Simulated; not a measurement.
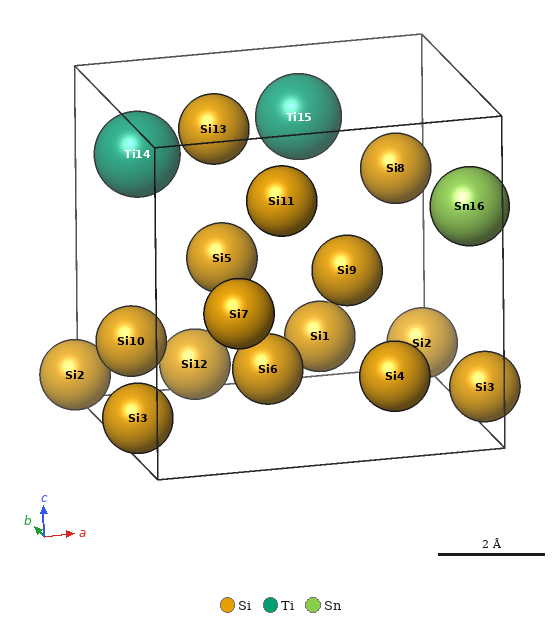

Figure 1. The structure as given in the input (spheres-only view of the cell of the calculation, seen slightly off an axis; atoms are numbered from 1 in the order of the input).

# Single-point calculation of Ti2SnSi13

The run: single-point calculation of Ti2SnSi13 (disordered cell, 16 atoms in the cell). Method and program: DFT PBE, scalar-relativistic, plane waves, PAW, no spin polarisation.

It belongs to a series of runs on one base structure; here: last frame at 2390 K on a finer mesh. Figures and captions count atoms from 1; the log counts them from 0 in places.

## Input
```yaml
crystal:
  lattice:
    - [6.78167, -0.034943, 0.112108]
    - [-0.034943, 6.465895, 0.131942]
    - [0.112108, 0.131942, 6.460074]
  atoms:
    - { symbol: Si, position: [0.6256094479, 0.680843231, 0.2042215077] }
    - { symbol: Si, position: [0.978766778, 0.9381153424, 0.0870124887] }
    - { symbol: Si, position: [0.0118840183, 0.2970568802, 0.1109293843] }
    - { symbol: Si, position: [0.708489525, 0.101269524, 0.2195608145] }
    - { symbol: Si, position: [0.3247772129, 0.5868737293, 0.4921386917] }
    - { symbol: Si, position: [0.4003016842, 0.3533519213, 0.208474335] }
    - { symbol: Si, position: [0.2655874559, 0.1183384625, 0.4459536525] }
    - { symbol: Si, position: [0.8180428994, 0.5456183536, 0.7254147416] }
    - { symbol: Si, position: [0.6179281091, 0.2938943391, 0.4991574549] }
    - { symbol: Si, position: [0.0735223524, 0.6411497214, 0.2524958519] }
    - { symbol: Si, position: [0.4101032014, 0.1986314696, 0.7514269946] }
    - { symbol: Si, position: [0.3224862595, 0.9311788444, 0.0876451214] }
    - { symbol: Si, position: [0.2899303579, 0.5209446614, 0.9003589586] }
    - { symbol: Ti, position: [0.1457619617, 0.8594219125, 0.7545296885] }
    - { symbol: Ti, position: [0.6127726018, 0.8657402508, 0.8218233412] }
    - { symbol: Sn, position: [0.9567473989, 0.224639039, 0.6772162647] }
basis:
  ecutwfc: 420
kpoints:
  mp_grid: { grid: [4, 4, 4] }
hamiltonian:
  xc: pbe
scf:
  occupations: { method: fermi_dirac, width: 0.206 }
output:
  forces: true
  stress: true
  eigenvalues: true
  populations: true
  write_density: true
  write_potential: true
  elf: true
  volumetric_format: npy
```

Hardware: 2 threads of Arm Neoverse V2, 24 GiB of memory available, shared host.

Command:
```bash
dft run input.yaml --threads 2 --pin off --max-ram 5120MiB --backend cpu --events-out ev --progress --plain --runs-dir out
```

## What the program printed
```
band count auto-derived: 64 (N_el = 90.0; filled up to band 45; 61 by the electrons, moments and atoms)
Engine: dft, aarch64-unknown-linux-gnu
Pseudopotentials: kind: paw
Pseudopotential: Si, paw, valence charge 4, recommended cutoff 420 eV (normal), Si.paw
Pseudopotential: Ti, paw, valence charge 12, recommended cutoff 420 eV (normal), Ti.paw
Pseudopotential: Sn, paw, valence charge 14, recommended cutoff 420 eV (normal), Sn.paw
Functional definition: PBE
  parameter kappa = 0.804
  parameter beta = 0.06672455060314922
  exchange = pbe_x(kappa = kappa, mu = beta*pi^2/3)
  correlation = pbe_c(beta = beta)
Crystal: 16 atoms, lattice volume = 283.063 Å³
Basis set: ecut = 420 eV, 5539 PW (Γ), exchange–correlation on 96×90×90 points (8 copies of the dense FFT grid, shifted against one another)
Bands: 64, of which v1, the nominal top of the filled ones, is band 45 counted from 1 (44 counted from 0)
Symmetry: 1 space group operations
Space group: P1 (ITA 1), of the structure as read, at distance tolerance 6.6e-5 Å
k-points: 36 of 64 (time reversal used)
Non-local potential: Si, projectors of the file, l = 0: 2, l = 1: 2, l = 2: 2
Non-local potential: Ti, projectors of the file, l = 0: 3, l = 1: 2, l = 2: 3, l = 3: 1
Non-local potential: Sn, projectors of the file, l = 0: 2, l = 1: 2, l = 2: 2, l = 3: 2
PAW form: soft (Blöchl's): semilocal exchange-correlation on the pseudo side does not see the compensation charge
PAW one-centre angular grid: Si, 110 points (default); XC on 64 Gauss nodes
PAW one-centre angular grid: Ti, 590 points (default); XC on 64 Gauss nodes
PAW one-centre angular grid: Sn, 590 points (default); XC on 64 Gauss nodes
Initial density: superposition of atomic densities (neutral atoms: chi_scale 0, normalization atom), corrected by the library's trained network
Initial wavefunctions: pseudopotential atomic-orbital guess
Functional: x = pbe(κ = 0.804, μ = 0.2195149727645171), c = pbe(β = 0.06672455060314922)
SCF iter   1: F=—  HF=-19280.841575 eV  |F-HF|=—  |Δ(HF+E_count)|=         —  Δρ=3.37e-3  dr2=5.88e-2  ethr=1.77e-3  ⟨swp⟩=6.6  Hψ=10790  notcnv=0
preconditioner: auto → Kerker (q_TF=auto, 2.254 Å⁻¹)  [metal: Δε(μ)=0.008 eV  Ē_g=6.832 eV  σ=0.206 eV  W_gap=0.01  n_scr=56 (ndim 8)  ℏωp=17.7 eV  f_vac=0.000  D(μ)=9.63/eV (n_scr^D=80)]
SCF iter   2: F=—  HF=-19280.838870 eV  |F-HF|=—  |Δ(HF+E_count)|=   2.71e-3  Δρ=2.04e-3  dr2=2.41e-2  ethr=6.53e-5  ⟨swp⟩=1.1  Hψ=2667  notcnv=0
SCF iter   3: F=—  HF=-19280.836855 eV  |F-HF|=—  |Δ(HF+E_count)|=   2.01e-3  Δρ=3.76e-4  dr2=1.04e-3  ethr=2.68e-5  ⟨swp⟩=2.2  Hψ=2971  notcnv=0
SCF iter   4: F=—  HF=-19280.836795 eV  |F-HF|=—  |Δ(HF+E_count)|=   6.01e-5  Δρ=1.94e-4  dr2=2.96e-4  ethr=1.16e-6  ⟨swp⟩=1.9  Hψ=2780  notcnv=0
SCF iter   5: F=—  HF=-19280.836777 eV  |F-HF|=—  |Δ(HF+E_count)|=   1.83e-5  Δρ=4.44e-5  dr2=1.27e-5  ethr=3.28e-7  ⟨swp⟩=2.3  Hψ=3540  notcnv=0
SCF iter   6: F=—  HF=-19280.836705 eV  |F-HF|=—  |Δ(HF+E_count)|=   7.13e-5  Δρ=2.30e-5  dr2=3.73e-6  ethr=1.41e-8  ⟨swp⟩=2.7  Hψ=3736  notcnv=0
SCF iter   7: F=—  HF=-19280.836705 eV  |F-HF|=—  |Δ(HF+E_count)|=   8.42e-8  Δρ=6.41e-6  dr2=2.91e-7  ethr=4.14e-9  ⟨swp⟩=2.0  Hψ=3698  notcnv=0
SCF iter   8: F=-19280.836705 eV  HF=-19280.836705 eV  |F-HF|=5.24e-9  |Δ(HF+E_count)|=   1.25e-8  Δρ=2.03e-6  dr2=2.45e-8  ethr=1.11e-10  ⟨swp⟩=11.9  Hψ=16717  notcnv=0
SCF 1 converged in 8 iterations: F = -19280.836705 eV  dr2 = 2.45e-8
  greatest PAW one-centre occupation: 0.999 electrons in one spin orbital (limit 2), on the Ti atom at site 14 (counted from 0), in its partial waves of l = 0
SCF converged after 8 iterations
Free energy (F): -19280.836705 eV
Harris-Foulkes:  -19280.836705 eV  (|F-HF|=5.24e-9)
Internal energy: -19279.485145 eV  (E = F + TS)
E sigma→0 (E₀):  -19280.160925 eV
Entropy (-TS):   -1.351561 eV (-84.473 meV/atom)
Fermi energy:    9.201829 eV
--- Per-component energies (eV) ---
  E_band       = -334.609809
  E_kinetic    = 1265.664300
  E_local      = -4251.664795  (includes V_loc(G=0)·N_el)
  E_nonlocal   = 323.989989
  E_hartree    = 2005.692151
  E_xc         = -1301.419774
  E_vxc        = -956.000026  (∫ρ·V_xc dr)
  E_paw        = -12895.002914  (= ΣΔE_a)
  E_vpaw       = -727.982245  (= ΣTr[D̂ρ^β])
  E_aug_tail   = 0.000342  (compensation charges beyond the density's cutoff)
  E_ewald      = -4426.744443
  E_smearing   = -1.351561  (= −TS)
  E_closure    = -0.000000  (closes the sum)
  Σ components = -19280.836705   (vs F -19280.836705, Δ=0.00e0)
--- Forces (eV/Å), atoms counted from 1 ---
  atom   1  Si    -0.17536271     0.49253478     0.12491968
  atom   2  Si    -0.96239255    -0.82491027    -0.42841247
  atom   3  Si    -0.02298774     1.37750265     0.39372756
  atom   4  Si    -1.16426170    -0.13180061    -0.54774314
  atom   5  Si     0.53691481     1.14402730     0.33022851
  atom   6  Si     0.53631755     0.41036468    -0.89766756
  atom   7  Si    -0.78097722    -1.73920012    -1.04900825
  atom   8  Si    -1.07572358     3.09479458     0.25846252
  atom   9  Si     1.02101792     1.06493307    -0.53194372
  atom  10  Si    -0.51076559    -0.74965753     0.54550671
  atom  11  Si    -0.90605508    -0.40204371     2.43551458
  atom  12  Si     1.63813759    -0.28347130     0.50710849
  atom  13  Si     0.37733615     0.10111365    -0.34924099
  atom  14  Ti     0.37646995    -0.74435959    -1.38313121
  atom  15  Ti     0.44440876    -0.18681258     0.54194987
  atom  16  Sn     0.66792232    -2.62300717     0.04969716
  max |Σ_I F_I| component: 3.23e-5 eV/Å
--- Stress (GPa, compression-positive) ---
        4.991925      -3.672328      -0.477043
       -3.672328       4.074854      -0.185007
       -0.477043      -0.185007       4.360614
  P = ⅓ Tr σ = 4.4758 GPa (44.758 kbar)
--- Band table (eV; the first three rows and the last of 36) ---
  k-point 0: bands = ["-47.9928", "-47.5675", "-24.3382", "-24.2697", "-24.1994", "-23.9157", "-23.8963", "-23.8399", "-12.5476", "-12.4825", "-12.4666", "-12.4023", "-12.3963", "-4.1469", "-2.0001", "-1.2340", "-0.7898", "-0.3635", "0.1503", "0.4240", "1.2224", "1.6449", "2.2524", "2.6387", "3.0107", "3.1148", "3.7689", "3.8849", "4.2747", "4.6111", "4.9015", "5.3000", "5.6591", "6.3116", "6.7725", "7.1437", "7.1610", "7.8820", "8.0552", "8.3634", "8.5534", "8.6983", "9.2349", "9.3756", "9.4430", "9.6722", "9.8016", "9.9626", "10.1053", "10.2761", "10.3573", "10.7193", "10.8261", "10.9816", "11.3388", "11.4583", "11.6192", "11.7062", "11.8941", "12.1897", "12.3355", "12.5158", "12.6098", "12.8346"]
  k-point 1: bands = ["-47.9928", "-47.5675", "-24.3382", "-24.2697", "-24.1994", "-23.9157", "-23.8963", "-23.8399", "-12.5475", "-12.4825", "-12.4666", "-12.4022", "-12.3964", "-3.9840", "-2.4202", "-1.1831", "-0.7590", "-0.2739", "0.1142", "0.5046", "1.2001", "1.6402", "1.9448", "2.6394", "3.0159", "3.2441", "3.6138", "4.0429", "4.3691", "5.0504", "5.1336", "5.5767", "5.9805", "6.1920", "6.7085", "6.8898", "7.4644", "7.8106", "8.0680", "8.2856", "8.4371", "8.8214", "9.0352", "9.2436", "9.2905", "9.5879", "9.6948", "9.8141", "9.9368", "10.0831", "10.4463", "10.6361", "10.7009", "10.9419", "10.9712", "11.3352", "11.5625", "11.7442", "11.8596", "12.0053", "12.2366", "12.4592", "12.7151", "12.8196"]
  k-point 2: bands = ["-47.9928", "-47.5675", "-24.3382", "-24.2697", "-24.1994", "-23.9157", "-23.8963", "-23.8399", "-12.5475", "-12.4825", "-12.4666", "-12.4021", "-12.3964", "-3.7137", "-2.9163", "-1.0692", "-0.6550", "-0.1966", "0.1838", "0.3439", "0.8639", "1.2447", "2.4312", "2.8599", "3.1348", "3.4483", "3.6166", "4.0679", "4.3429", "4.6020", "5.2464", "5.9041", "6.2047", "6.6072", "6.8190", "7.2016", "7.4898", "7.7680", "8.0121", "8.1617", "8.4478", "8.6003", "8.7718", "8.9551", "9.1687", "9.4672", "9.5514", "9.7363", "9.8868", "10.2469", "10.2566", "10.3643", "10.7190", "10.8532", "11.0529", "11.2943", "11.3783", "11.6111", "11.7374", "11.9235", "12.0139", "12.3094", "12.4855", "12.7201"]
  k-point 35: bands = ["-47.9928", "-47.5675", "-24.3377", "-24.2685", "-24.1976", "-23.9158", "-23.8979", "-23.8419", "-12.5474", "-12.4824", "-12.4663", "-12.4022", "-12.3965", "-3.1770", "-2.3519", "-2.0780", "-1.4746", "-1.2698", "-0.4411", "0.1029", "1.6588", "2.8726", "3.3898", "3.6409", "3.8296", "4.0392", "4.4478", "4.6691", "4.7007", "5.0042", "5.2097", "5.4767", "5.7515", "6.0442", "6.1274", "6.6085", "6.7751", "6.9158", "7.1333", "7.2545", "7.5652", "7.9068", "8.4045", "8.6342", "9.2533", "9.5790", "9.6263", "9.8799", "9.9488", "10.2294", "10.2599", "10.5034", "10.5511", "10.6862", "10.9694", "11.0147", "11.1131", "11.2932", "11.5864", "11.8687", "11.9513", "12.4398", "12.7286", "13.0250"]
--- Löwdin populations: 16 sites ---
  site symbol       q [e]
     0     Si      4.0286
     1     Si      4.0183
     2     Si      3.9736
     3     Si      3.9945
     4     Si      4.0053
     5     Si      3.8690
     6     Si      3.9929
     7     Si      4.2185
     8     Si      3.9006
     9     Si      3.9083
    10     Si      4.0775
    11     Si      3.9776
    12     Si      4.0347
    13     Ti     11.5525
    14     Ti     11.3748
    15     Sn     13.8060
  spilling = 0.014081 (of n_electrons = 90.000000)
```

## File populations.tsv
```
# site	symbol	l	j	q
# orbitals = lowdin
# n_electrons = 90.000000
# spilling = 0.014081
0	Si	0_3S	-	1.594508
0	Si	1_3P	-	2.434123
1	Si	0_3S	-	1.213354
1	Si	1_3P	-	2.804917
2	Si	0_3S	-	1.405465
2	Si	1_3P	-	2.568116
3	Si	0_3S	-	1.340272
3	Si	1_3P	-	2.654210
4	Si	0_3S	-	1.435938
4	Si	1_3P	-	2.569385
5	Si	0_3S	-	1.297052
5	Si	1_3P	-	2.571980
6	Si	0_3S	-	1.329242
6	Si	1_3P	-	2.663685
7	Si	0_3S	-	1.462846
7	Si	1_3P	-	2.755634
8	Si	0_3S	-	1.269909
8	Si	1_3P	-	2.630668
9	Si	0_3S	-	1.352250
9	Si	1_3P	-	2.556029
10	Si	0_3S	-	1.270499
10	Si	1_3P	-	2.807010
11	Si	0_3S	-	1.356670
11	Si	1_3P	-	2.620905
12	Si	0_3S	-	1.376202
12	Si	1_3P	-	2.658522
13	Ti	0_3S	-	1.897795
13	Ti	0_4S	-	0.524631
13	Ti	1_3P	-	5.982178
13	Ti	2_3D	-	3.147872
14	Ti	0_3S	-	1.925862
14	Ti	0_4S	-	0.521599
14	Ti	1_3P	-	5.986801
14	Ti	2_3D	-	2.940545
15	Sn	0_5S	-	1.362440
15	Sn	1_5P	-	2.461228
15	Sn	2_4D	-	9.982335
```

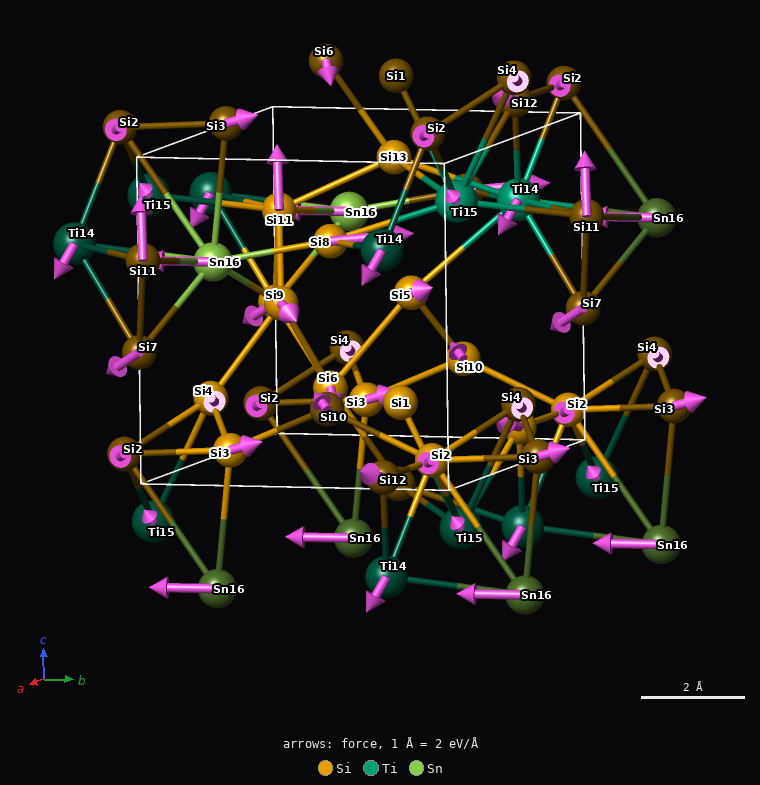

Figure 2. Forces on the atoms as pink arrows (ball-and-stick view of the cell of the calculation, seen slightly off an axis; neighbours outside the cell are drawn fainter; atoms are numbered from 1 in the order of the input). The largest act on Si8 (3.29 eV/Å); Sn16 (2.71 eV/Å); Si11 (2.63 eV/Å); Si7 (2.18 eV/Å), among others. The geometry is not a stationary point of this energy.

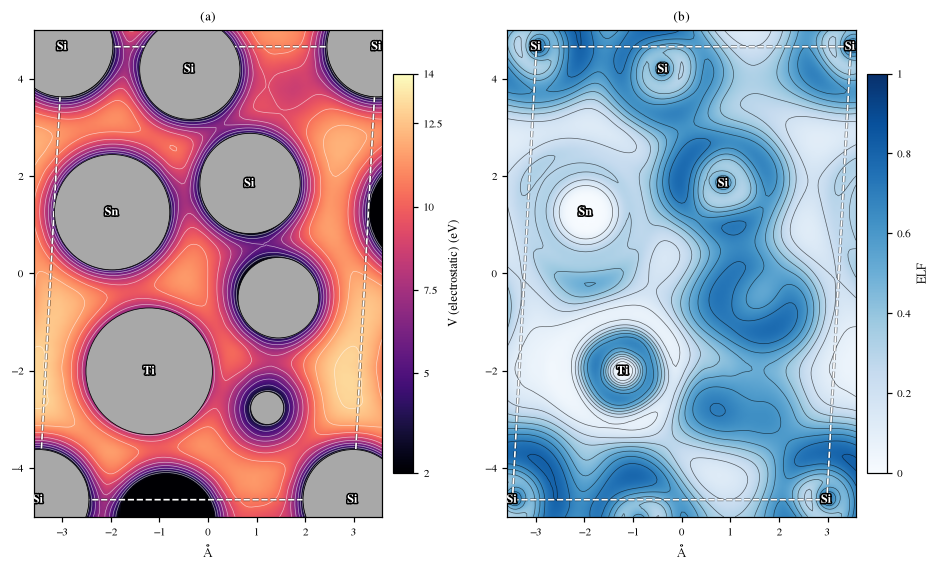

Figure 3. (a) electrostatic potential (local pseudopotential plus Hartree) felt by an electron; (b) electron localisation function on the (11̄0) plane of the calculation cell. Grey discs, where drawn, cover atomic cores. The plane passes through Si, Ti and Sn nuclei. The strong features right at Ti lie inside the PAW spheres (semicore, d or f shells) and say nothing about bonding. Outside the cores the potential energy rises away from the atoms and is highest about 2.0 Å from the nearest atoms; outside the discs it spans about 11 eV, and its zero is arbitrary. In a PAW calculation such maps are meaningful between the atoms, not at the nuclei.

## Results in brief

```json
{"quantity": "outcome", "value": "converged"}
{"quantity": "electrons treated", "value": "90"}
{"quantity": "free energy", "value": "−19280.8367 eV"}
{"quantity": "Fermi energy", "value": "9.202 eV"}
{"quantity": "gap on the k-point mesh", "value": "none (metallic)"}
{"quantity": "pressure", "value": "4.48 GPa"}
{"quantity": "largest force (length of the vector)", "value": "3.287 eV/Å"}
{"quantity": "wall time", "value": "44 s (CPU time 87 s)"}
{"quantity": "peak memory", "value": "0.82 GiB"}
```
